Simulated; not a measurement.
**Simulated STM of Au(100)-p(2x2)-Co, hollow site**

Wanted: filled- and empty-state images of Au(100)-p(2x2)-Co, hollow site.

Calculated with an electronic-structure code; plane-wave DFT, PBE, built-in PAW, in the first sound run; inputs show where later runs differ.

## 1. The starting structure

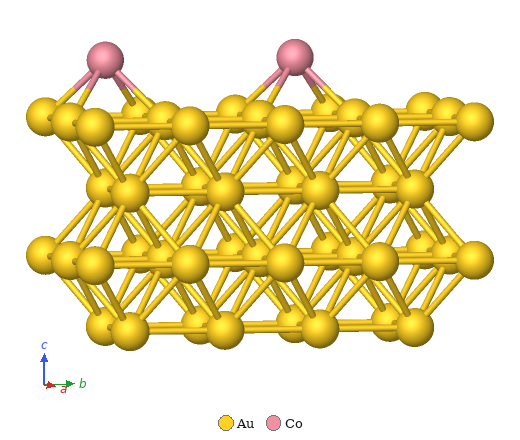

The starting structure, seen from the side, with the c axis up (gold yellow, cobalt pink). 1×2×1 cells are drawn. Some periodic images of atoms are drawn too.

The cell holds 17 atoms: 16 Au and 1 Co. Cell: a = 5.770 Å, b = 5.770 Å, c = 24.846 Å, α = 90.0°, β = 90.0°, γ = 90.0°. Vacuum lies along c.

## 2. Relaxing the slab

The structure is relaxed first, because levels and dipoles at a surface follow the positions of the outer atoms.

The input, input.yaml:

```yaml
crystal:
  lattice:
    - [5.7699913345, 0.0, 0.0]
    - [0.0, 5.7699913345, 0.0]
    - [0.0, 0.0, 24.8455074616]
  atoms:
    - { symbol: Au, position: [0.25, 0.25, 0.3421141634] }
    - { symbol: Au, position: [0.25, 0.75, 0.3421141634] }
    - { symbol: Au, position: [0.75, 0.25, 0.3421141634] }
    - { symbol: Au, position: [0.75, 0.75, 0.3421141634] }
    - { symbol: Au, position: [0.0, 0.0, 0.4242215626] }
    - { symbol: Au, position: [0.0, 0.5, 0.4242215626] }
    - { symbol: Au, position: [0.5, 0.0, 0.4242215626] }
    - { symbol: Au, position: [0.5, 0.5, 0.4242215626] }
    - { symbol: Au, position: [0.25, 0.25, 0.5063289619] }
    - { symbol: Au, position: [0.25, 0.75, 0.5063289619] }
    - { symbol: Au, position: [0.75, 0.25, 0.5063289619] }
    - { symbol: Au, position: [0.75, 0.75, 0.5063289619] }
    - { symbol: Au, position: [0.0, 0.0, 0.5884363611] }
    - { symbol: Au, position: [0.0, 0.5, 0.5884363611] }
    - { symbol: Au, position: [0.5, 0.0, 0.5884363611] }
    - { symbol: Au, position: [0.5, 0.5, 0.5884363611] }
    - { symbol: Co, position: [0.25, 0.25, 0.6578858366], spin: 2.0 }
magnetization:
  spin_polarized: true
kpoints:
  mp_grid: { grid: [5, 5, 1] }
hamiltonian:
  xc: pbe
scf:
  occupations: { method: fermi_dirac, width: 0.1 }
  convergence: { dr2_threshold: 1.0e-08 }
efield:
  axis: 3
  dipole_correction: true
  ramp_position: 0.97
  ramp_width: 0.06
relax:
  f_tol: 0.015
  max_steps: 90
  constraints: [{ sites: [0, 1, 2, 3, 4, 5, 6, 7] }]
output:
  write_potential: true
  write_density: true
  volumetric_format: npy
```

Run with:

```sh
dft run input.yaml --threads 4 --pin off --max-ram 12288MiB --backend cpu --events-out ev --progress --plain --runs-dir out
```

Numbers of over 12 decimals in the logs are rounded to 6 here.

The log of the run:

```text
Engine: dft, aarch64-unknown-linux-gnu
Pseudopotentials: kind: paw
Pseudopotential: Au, paw, valence charge 19, recommended cutoff 420 eV (normal), Au.paw
Pseudopotential: Co, paw, valence charge 17, recommended cutoff 420 eV (normal), Co.paw
Functional definition: PBE
  parameter kappa = 0.804
  parameter beta = 0.066725
  exchange = pbe_x(kappa = kappa, mu = beta*pi^2/3)
  correlation = pbe_c(beta = beta)
Crystal: 17 atoms, lattice volume = 827.177 Å³
Basis set: ecut = 420 eV, 16279 PW (Γ), exchange–correlation on 80×80×360 points (8 copies of the dense FFT grid, shifted against one another)
Bands: 194, of which v1, the nominal top of the filled ones, is band 161 counted from 1 (160 counted from 0)
Symmetry: 8 space group operations
k-points: 6 of 25
Non-local potential: Au, projectors of the file, l = 0: 3, l = 1: 2, l = 2: 2, l = 3: 1
Non-local potential: Co, projectors of the file, l = 0: 3, l = 1: 2, l = 2: 3, l = 3: 1
PAW form: soft (Blöchl's): semilocal exchange-correlation on the pseudo side does not see the compensation charge
PAW one-centre angular grid: Au, 590 points (default); XC on 64 Gauss nodes
PAW one-centre angular grid: Co, 590 points (default); XC on 64 Gauss nodes
Initial density: superposition of atomic densities (neutral atoms: chi_scale 0, normalization atom)
Starting moments: Σ|m| = 2 μB on 1 of 17 sites
Initial wavefunctions: pseudopotential atomic-orbital guess
Functional: x = pbe(κ = 0.804, μ = 0.219515), c = pbe(β = 0.066725)
SCF iter   1: F=—  HF=-215512.391094 eV  |F-HF|=—  |Δ(HF+E_count)|=         —  Δρ=2.36e-2 (↑2.36e-2 ↓2.31e-2)  dr2=2.49e1  dr2_m=2.79e-2  M=1.906 μB ∫|m|=2.184 μB  β_m=1.00  ethr=3.10e-3  p=-0.000 e·Å  D=-1.92e-6 V/Å  ΔV_dip=0.00 eV  dr2_dipole=4.25e-1  V_vac-E_F(+/−)=4.27/4.27 eV  ⟨swp⟩=7.3  Hψ=9593  notcnv=0  defer=92
Mixer restart at iter 1: flushing history
efield: sawtooth ramp at fractional position 0.9700 (set: `efield.ramp_position`, or a place that a band, a saddle search or an elastic batch's reference lends), width 0.0600; the density the first Hamiltonian is built on has a dipole p = -0.000 e·Å; the dipole correction subtracts the counter field D = -1.92e-6 V/Å, which shifts the + side's vacuum level by +0.00 eV against the − side's; the planar-averaged density in the ramp window peaks in size at 1.5e-5 e/Å³
preconditioner: auto → LDOS  [metal: Δε(μ)=0.025 eV  Ē_g=8.028 eV  σ=0.100 eV  W_gap=0.06  n_scr=166 (ndim 8)  ℏωp=17.6 eV  f_vac=0.598  D(μ)=11.62/eV (n_scr^D=60)]
spin=Collinear: LDOS preconditioning applied to the charge; magnetization (m = ρ↑ − ρ↓) channel mixes plain (no charge-response kernel on spin).
SCF iter   2: F=—  HF=-215509.440374 eV  |F-HF|=—  |Δ(HF+E_count)|=    2.95e0  Δρ=1.22e-2 (↑1.22e-2 ↓1.07e-2)  dr2=6.24e0  dr2_m=2.51e-2  M=2.014 μB ∫|m|=2.375 μB  β_m=0.42  ethr=3.10e-3  p=0.061 e·Å  D=1.34e-2 V/Å  ΔV_dip=-0.33 eV  dr2_dipole=4.19e-2  V_vac-E_F(+/−)=4.23/4.56 eV  ⟨swp⟩=2.0  Hψ=3904  notcnv=0  defer=212
density mixer auto → msr1: a metal under ldos (density of states about μ 0.82 of a free-electron gas's, 166 screened modes)
SCF iter   3: F=—  HF=-215509.416958 eV  |F-HF|=—  |Δ(HF+E_count)|=   2.34e-2  Δρ=3.81e-3 (↑3.59e-3 ↓3.81e-3)  dr2=3.14e-1  dr2_m=2.94e-2  M=2.108 μB ∫|m|=2.556 μB  β_m=0.58  ethr=1.94e-3  p=0.128 e·Å  D=2.81e-2 V/Å  ΔV_dip=-0.70 eV  dr2_dipole=4.21e-2  V_vac-E_F(+/−)=4.15/4.84 eV  ⟨swp⟩=2.2  Hψ=3654  notcnv=0  defer=212
SCF iter   4: F=—  HF=-215509.695674 eV  |F-HF|=—  |Δ(HF+E_count)|=   2.79e-1  Δρ=2.27e-3 (↑7.66e-4 ↓2.27e-3)  dr2=6.68e-2  dr2_m=8.21e-3  M=2.137 μB ∫|m|=2.577 μB  β_m=0.77  ethr=9.78e-5  p=0.177 e·Å  D=3.86e-2 V/Å  ΔV_dip=-0.96 eV  dr2_dipole=2.65e-2  V_vac-E_F(+/−)=4.04/5.00 eV  ⟨swp⟩=2.2  Hψ=4128  notcnv=0  defer=215
SCF iter   5: F=—  HF=-215509.726291 eV  |F-HF|=—  |Δ(HF+E_count)|=         —  Δρ=1.15e-3 (↑8.09e-4 ↓1.15e-3)  dr2=3.94e-2  dr2_m=1.65e-3  M=2.144 μB ∫|m|=2.562 μB  β_m=0.77  ethr=2.08e-5  p=0.202 e·Å  D=4.43e-2 V/Å  ΔV_dip=-1.10 eV  dr2_dipole=6.98e-3  V_vac-E_F(+/−)=3.92/5.02 eV  ⟨swp⟩=2.1  Hψ=4235  notcnv=0  defer=215
SCF iter   6: F=—  HF=-215509.724461 eV  |F-HF|=—  |Δ(HF+E_count)|=   1.83e-3  Δρ=3.69e-4 (↑2.94e-4 ↓3.69e-4)  dr2=3.88e-3  dr2_m=2.74e-4  M=2.148 μB ∫|m|=2.551 μB  β_m=0.72  ethr=1.23e-5  p=0.219 e·Å  D=4.80e-2 V/Å  ΔV_dip=-1.19 eV  dr2_dipole=1.31e-4  V_vac-E_F(+/−)=3.87/5.06 eV  ⟨swp⟩=2.0  Hψ=3890  notcnv=0  defer=215
SCF iter   7: F=—  HF=-215509.724142 eV  |F-HF|=—  |Δ(HF+E_count)|=   3.20e-4  Δρ=2.61e-4 (↑8.00e-5 ↓2.61e-4)  dr2=5.66e-4  dr2_m=1.38e-4  M=2.145 μB ∫|m|=2.549 μB  β_m=0.76  ethr=1.21e-6  p=0.215 e·Å  D=4.71e-2 V/Å  ΔV_dip=-1.17 eV  dr2_dipole=3.01e-6  V_vac-E_F(+/−)=3.88/5.05 eV  ⟨swp⟩=2.9  Hψ=4726  notcnv=0  defer=215
SCF iter   8: F=—  HF=-215509.724332 eV  |F-HF|=—  |Δ(HF+E_count)|=   1.90e-4  Δρ=1.74e-4 (↑6.18e-5 ↓1.74e-4)  dr2=2.05e-4  dr2_m=6.13e-5  M=2.148 μB ∫|m|=2.551 μB  β_m=0.87  ethr=1.76e-7  p=0.215 e·Å  D=4.71e-2 V/Å  ΔV_dip=-1.17 eV  dr2_dipole=2.25e-5  V_vac-E_F(+/−)=3.88/5.05 eV  ⟨swp⟩=2.6  Hψ=4582  notcnv=0  defer=215
SCF iter   9: F=—  HF=-215509.724565 eV  |F-HF|=—  |Δ(HF+E_count)|=   2.34e-4  Δρ=1.32e-4 (↑6.15e-5 ↓1.32e-4)  dr2=2.15e-4  dr2_m=2.26e-5  M=2.152 μB ∫|m|=2.554 μB  β_m=0.81  ethr=6.38e-8  p=0.217 e·Å  D=4.74e-2 V/Å  ΔV_dip=-1.18 eV  dr2_dipole=7.04e-6  V_vac-E_F(+/−)=3.88/5.06 eV  ⟨swp⟩=2.7  Hψ=4147  notcnv=0  defer=215
SCF iter  10: F=—  HF=-215509.724581 eV  |F-HF|=—  |Δ(HF+E_count)|=   1.54e-5  Δρ=6.94e-5 (↑2.39e-5 ↓6.94e-5)  dr2=4.65e-5  dr2_m=6.59e-6  M=2.151 μB ∫|m|=2.552 μB  β_m=0.71  ethr=6.38e-8  p=0.216 e·Å  D=4.72e-2 V/Å  ΔV_dip=-1.17 eV  dr2_dipole=3.07e-6  V_vac-E_F(+/−)=3.88/5.05 eV  ⟨swp⟩=2.8  Hψ=4139  notcnv=0  defer=215
SCF iter  11: F=—  HF=-215509.724592 eV  |F-HF|=—  |Δ(HF+E_count)|=   1.10e-5  Δρ=2.42e-5 (↑9.54e-6 ↓2.42e-5)  dr2=6.51e-6  dr2_m=1.41e-6  M=2.152 μB ∫|m|=2.553 μB  β_m=0.67  ethr=1.45e-8  p=0.216 e·Å  D=4.72e-2 V/Å  ΔV_dip=-1.17 eV  dr2_dipole=3.89e-7  V_vac-E_F(+/−)=3.88/5.05 eV  ⟨swp⟩=2.2  Hψ=4102  notcnv=0  defer=215
SCF iter  12: F=—  HF=-215509.724593 eV  |F-HF|=—  |Δ(HF+E_count)|=   1.80e-6  Δρ=1.09e-5 (↑5.43e-6 ↓1.09e-5)  dr2=1.05e-6  dr2_m=3.68e-7  M=2.152 μB ∫|m|=2.553 μB  β_m=0.73  ethr=2.03e-9  p=0.216 e·Å  D=4.72e-2 V/Å  ΔV_dip=-1.17 eV  dr2_dipole=1.71e-8  V_vac-E_F(+/−)=3.88/5.05 eV  ⟨swp⟩=2.6  Hψ=4121  notcnv=0  defer=215
[...]
SCF iter   4: F=—  HF=-215510.130903 eV  |F-HF|=—  |Δ(HF+E_count)|=   2.10e-6  Δρ=9.48e-6 (↑4.07e-6 ↓9.48e-6)  dr2=7.11e-7  dr2_m=2.55e-7  M=2.095 μB ∫|m|=2.558 μB  β_m=0.62  ethr=4.48e-9  p=0.161 e·Å  D=3.52e-2 V/Å  ΔV_dip=-0.87 eV  dr2_dipole=3.92e-8  V_vac-E_F(+/−)=4.19/5.06 eV  ⟨swp⟩=2.0  Hψ=3837  notcnv=0  defer=226
SCF iter   5: F=—  HF=-215510.130904 eV  |F-HF|=—  |Δ(HF+E_count)|=   7.15e-7  Δρ=4.80e-6 (↑4.80e-6 ↓2.63e-6)  dr2=1.16e-7  dr2_m=8.29e-8  M=2.095 μB ∫|m|=2.558 μB  β_m=0.71  ethr=2.21e-10  p=0.161 e·Å  D=3.51e-2 V/Å  ΔV_dip=-0.87 eV  dr2_dipole=2.01e-8  V_vac-E_F(+/−)=4.19/5.06 eV  ⟨swp⟩=2.8  Hψ=4176  notcnv=0  defer=226
SCF iter   6: F=—  HF=-215510.130904 eV  |F-HF|=—  |Δ(HF+E_count)|=   3.34e-8  Δρ=2.34e-6 (↑2.34e-6 ↓1.91e-6)  dr2=3.98e-8  dr2_m=2.88e-8  M=2.095 μB ∫|m|=2.558 μB  β_m=0.86  ethr=3.62e-11  p=0.161 e·Å  D=3.51e-2 V/Å  ΔV_dip=-0.87 eV  dr2_dipole=8.05e-9  V_vac-E_F(+/−)=4.19/5.06 eV  ⟨swp⟩=2.1  Hψ=4100  notcnv=0  defer=226
SCF iter   7: F=—  HF=-215510.130904 eV  |F-HF|=—  |Δ(HF+E_count)|=   1.29e-7  Δρ=8.32e-7 (↑7.29e-7 ↓8.32e-7)  dr2=3.15e-8  dr2_m=1.61e-9  M=2.095 μB ∫|m|=2.558 μB  β_m=0.76  ethr=1.24e-11  p=0.161 e·Å  D=3.51e-2 V/Å  ΔV_dip=-0.87 eV  dr2_dipole=3.39e-9  V_vac-E_F(+/−)=4.19/5.06 eV  ⟨swp⟩=2.5  Hψ=4114  notcnv=0  defer=226
SCF iter   8: F=—  HF=-215510.130904 eV  |F-HF|=—  |Δ(HF+E_count)|=   4.14e-8  Δρ=3.58e-7 (↑2.28e-7 ↓3.58e-7)  dr2=3.09e-9  dr2_m=3.16e-10  M=2.095 μB ∫|m|=2.558 μB  β_m=0.73  ethr=9.82e-12  p=0.161 e·Å  D=3.51e-2 V/Å  ΔV_dip=-0.87 eV  dr2_dipole=6.39e-10  V_vac-E_F(+/−)=4.19/5.06 eV  ⟨swp⟩=2.0  Hψ=3543  notcnv=0  defer=226
SCF iter   9: F=-215510.130904 eV  HF=-215510.130904 eV  |F-HF|=2.91e-10  |Δ(HF+E_count)|=   4.37e-9  Δρ=3.96e-7 (↑2.73e-7 ↓3.96e-7)  dr2=6.64e-10  dr2_m=5.09e-10  M=2.095 μB ∫|m|=2.558 μB  ethr=1.00e-12  p=0.161 e·Å  D=3.51e-2 V/Å  ΔV_dip=-0.87 eV  dr2_dipole=1.21e-13  V_vac-E_F(+/−)=4.19/5.06 eV  ⟨swp⟩=5.9  Hψ=15346  notcnv=0
SCF 4 converged in 9 iterations: F = -215510.130904 eV  dr2 = 6.64e-10
relax step   4: F+E_penalty+E_count = -215510.13090372 eV  Δ(F+E_penalty+E_count) = -4.061e-4 eV  max|allowed force component| = 1.280e-2 eV/Å  Δτ_max = 0.0055 Å  (9 SCF iters, accepted)
NSCF: frozen V_eff on 6 k-points
the band table was solved once a step of the walk had ended and its energy, with any forces and stress, was formed, with the checks that follow a solve (10584 applications of the Hamiltonian). They found nothing against the state; the energy, forces and stress were not computed again (output.eigenvalues in the input reference)
WARN: The output density's exchange-correlation potential varies sharply where the density is thin. Do not read a vacuum level from v_tot or v_xc, or from such a field of the output density. On a cell that repeats whose density bears no net charge and no dipole along the vacuum's axis use v_es (v_loc + v_h of the components); under efield.dipole_correction with no amplitude use v_es + v_field, which holds any externa [...]
SCF converged after 9 iterations
Magnetization: 2.0949 μB (161.5474 up, 159.4526 down)
Absolute magnetization: 2.5636 μB (∫|ρ↑−ρ↓|, with the PAW one-centre terms)
Spin contamination: 0.4170 ħ² per cell (⟨S²⟩ above its minimum at these occupations)
Per-site moments (μB) at R_I (Å): [(-0.000211845, 1.190060712586), (-0.00563096, 1.190061), (-0.00563096, 1.190061), (0.000758305, 1.190061), (-0.00271663, 1.190061), (-0.00271663, 1.190061), (-0.00271663, 1.190061), (-0.00271663, 1.190060712586), (-0.00551398, 1.190062), (-0.013428, 1.190062), (-0.013428, 1.190062), (-0.0090574, 1.190114), (0.023162, 1.043282), (0.023162, 1.043282), (0.023162, 1.043282), (0.023162, 1.043282), (2.031695, 1.043282)]
Free energy (F): -215510.130904 eV
Harris-Foulkes:  -215510.130904 eV  (|F-HF|=2.91e-10)
Internal energy: -215509.837071 eV  (E = F + TS)
E sigma→0 (E₀):  -215509.983988 eV
Entropy (-TS):   -0.293832 eV (-17.284 meV/atom)
Fermi energy:    3.977539 eV
Dipole field:    D = 0.035130 V/Å  (p = 0.160589 e·Å, saw-weighted, corrected)
Work function:   Φ+ = 4.1888 eV   Φ− = 5.0617 eV
Levels:          The Fermi level and band energies are counted from a zero that moves with the ramp; work functions are not
--- Per-component energies (eV) ---
  E_band       = -8765.045637
  E_kinetic    = 10116.002513
  E_local      = -513783.047067  (includes V_loc(G=0)·N_el)
  E_nonlocal   = 1654.308510
  E_hartree    = 252060.902942
  E_xc         = -3794.215053
  E_vxc        = -4590.565092  (∫ρ·V_xc dr)
  E_paw        = -156831.235815  (= ΣΔE_a)
  E_vpaw       = -6289.566841  (= ΣTr[D̂ρ^β])
  E_aug_tail   = 0.023151  (compensation charges beyond the density's cutoff)
  E_efield     = 0.002821  (sawtooth field / dipole correction)
  E_vefield    = 5.992988  (∫n·V_field dr)
  E_ewald      = 195067.420927
  E_smearing   = -0.293832  (= −TS)
  E_closure    = -0.000000  (closes the sum)
  Σ components = -215510.130904   (vs F -215510.130904, Δ=0.00e0)
--- Forces (eV/Å), atoms counted from 1 ---
  atom   1  Au     0.00000000     0.00000000    -0.34929105
  atom   2  Au     0.00000000     0.00000000    -0.33924736
  atom   3  Au     0.00000000     0.00000000    -0.33924736
  atom   4  Au     0.00000000     0.00000000    -0.35640397
  atom   5  Au    -0.03258888    -0.03258888     0.34716832
  atom   6  Au    -0.03258888     0.03258888     0.34716832
  atom   7  Au     0.03258888    -0.03258888     0.34716832
  atom   8  Au     0.03258888     0.03258888     0.34716832
  atom   9  Au     0.00000000     0.00000000     0.01279731
  atom  10  Au    -0.00000000     0.00000000    -0.00322548
  atom  11  Au     0.00000000     0.00000000    -0.00322548
  atom  12  Au    -0.00000000     0.00000000    -0.00762074
  atom  13  Au    -0.00434458    -0.00434458    -0.00101650
  atom  14  Au    -0.00434458     0.00434458    -0.00101650
  atom  15  Au     0.00434458    -0.00434458    -0.00101650
  atom  16  Au     0.00434458     0.00434458    -0.00101650
  atom  17  Co     0.00000000     0.00000000     0.00085003
  max |Σ_I F_I| component: 6.78e-6 eV/Å
--- Band table (eV; the first three rows and the last of 12) ---
  k-point 0 ↑: bands = [... 157 lower, 3.7580, 3.7679, 3.7679, 3.8567, 3.9248, 4.1473, 4.1473, 4.2750, ... 29 higher]
  k-point 1 ↑: bands = [... 157 lower, 2.7002, 3.1699, 3.8095, 4.0506, 4.1219, 4.4251, 4.5610, 5.1928, ... 29 higher]
  k-point 2 ↑: bands = [... 157 lower, 2.6545, 2.7800, 4.0428, 4.4718, 4.5424, 4.9432, 4.9942, 5.1706, ... 29 higher]
  k-point 5 ↓: bands = [... 157 lower, 3.2226, 3.5878, 3.7301, 3.9729, 4.1731, 4.2825, 4.4314, 4.8224, ... 29 higher]
--- Relaxed structure (4 steps of the walk, 4 accepted, 0 SCFs on fresh bases) ---
  F+E_penalty+E_count = -215510.13090372 eV   max|allowed force component| = 1.280e-2 eV/Å
  atoms:
    - { symbol: Au, position: [0.25, 0.25, 0.3421141634] }
    - { symbol: Au, position: [0.25, 0.75, 0.3421141634] }
    - { symbol: Au, position: [0.75, 0.25, 0.3421141634] }
    - { symbol: Au, position: [0.75, 0.75, 0.3421141634] }
    - { symbol: Au, position: [0.0, 0.0, 0.424222] }
    - { symbol: Au, position: [0.0, 0.5, 0.424222] }
    - { symbol: Au, position: [0.5, 0.0, 0.424222] }
    - { symbol: Au, position: [0.5, 0.5, 0.424222] }
    - { symbol: Au, position: [0.25, 0.25, 0.510138] }
    - { symbol: Au, position: [0.25, 0.75, 0.510326] }
    - { symbol: Au, position: [0.75, 0.25, 0.510326] }
    - { symbol: Au, position: [0.75, 0.75, 0.511430] }
    - { symbol: Au, position: [-0.00664876, -0.00664876, 0.598132] }
    - { symbol: Au, position: [-0.00664876, 0.506649, 0.598132] }
    - { symbol: Au, position: [0.506649, -0.00664876, 0.598132] }
    - { symbol: Au, position: [0.506649, 0.506649, 0.598132] }
    - { symbol: Co, position: [0.25, 0.25, 0.655206] }
```

Run time: 7.3 min. Hardware: 4 threads of Arm Neoverse V1, shared host; peak memory 3.6 GiB; 28 min of CPU time.

Step by step:

```
step  energy less that of the first step (eV)  largest force component (eV/Å)
   1                                   0.0000                          1.1738
   2                                  -0.3864                          0.2239
   3                                  -0.4059                          0.0326
   4                                  -0.4063                          0.0128
```

The run keeps the 8 symmetry operations that it works with, so distortions that break them were not tested.

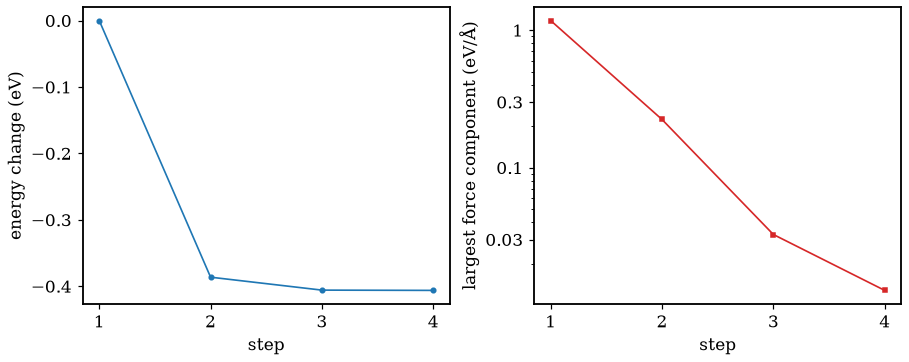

Energy and largest force along the relaxation.

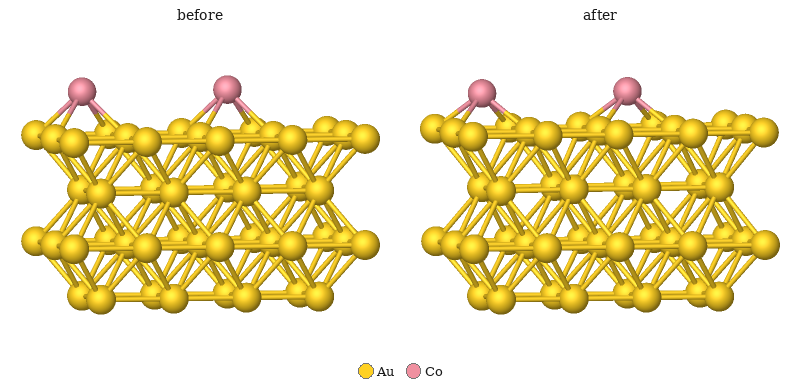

The structure before and after the relaxation, drawn at the same scale.

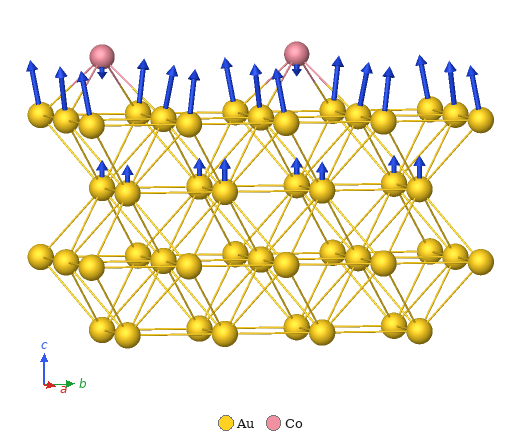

Displacements in the relaxation, exaggerated; the longest in the cell stands for 0.25 Å. 1×2×1 cells are drawn. Some periodic images of atoms are drawn too.

The atoms that moved most (Å):

```
atom      dx      dy     dz  length
Au15   0.038  -0.038  0.241   0.247
Au13  -0.038  -0.038  0.241   0.247
Au14  -0.038   0.038  0.241   0.247
Au16   0.038   0.038  0.241   0.247
Au12   0.000   0.000  0.127   0.127
Au11   0.000   0.000  0.099   0.099
Au10   0.000   0.000  0.099   0.099
 Au9   0.000   0.000  0.095   0.095
```

Numbers from this step:

* energy at zero smearing: -215509.9840 eV
* total moment: 2.095 μB
* work function, upper face: 4.189 eV
* work function, lower face: 5.062 eV
* dipole along the normal: 0.1606 e·Å
* step between the vacuum levels: -0.8728 eV

Site moment by atom:

```
atom  site moment (μB)
 Au1              0.00
 Au2             -0.01
 Au3             -0.01
 Au4              0.00
 Au5              0.00
 Au6              0.00
 Au7              0.00
 Au8              0.00
 Au9             -0.01
Au10             -0.01
Au11             -0.01
Au12             -0.01
Au13              0.02
Au14              0.02
Au15              0.02
Au16              0.02
Co17              2.03
```

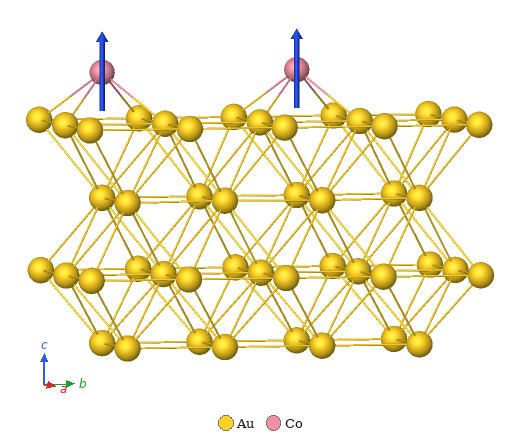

Site moment as arrows, the longest 2.03 μB. Up and down stand for the sign. Arrows give size and sign along the axis of quantisation, drawn up and down the page. 1×2×1 cells are drawn. Some periodic images of atoms are drawn too.

The relaxation took 4 steps and lowered the energy by 0.41 eV; the largest force on the free atoms ends at 0.013 eV/Å.

The work function of the upper face is 4.19 eV.

(Continued in part 2 of 4.)

[Logs are printed without paths, hosts, clocks, repeated set-up lines and the standing remarks that a program may print on its own settings, such as how far it seeks lower states.]

[Hosts, paths, dates, database ids (printed as entryN), source tags and the programs' standing remarks are cut or masked in the printed files.]
